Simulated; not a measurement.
# States layer by layer in Rh(110)-(1x2) missing row

The density of states of Rh(110)-(1x2) missing row, projected onto the atoms of each layer (PBE, 8 × 22 k-points in the plane). Symbols along the top name the layers, the dashed line is the Fermi level. The brightest or darkest 1 % of values share one colour.

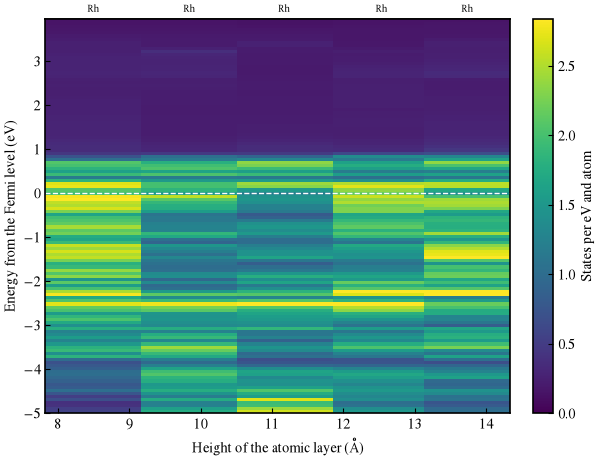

Within 1 eV of the Fermi level the lowest layer holds 1.95 states per eV and atom, the topmost 1.80 and the middle one 1.42. Rows are missing on the upper face alone.

Unless a measurement is named, the values are calculated.

Cost of the run (SCF and DOS, PBE, Rh, 9 atoms, k-mesh 8×22×1, cutoff 420 eV): 2.6 min of wall time on 4 threads of Arm Neoverse V1, shared host.
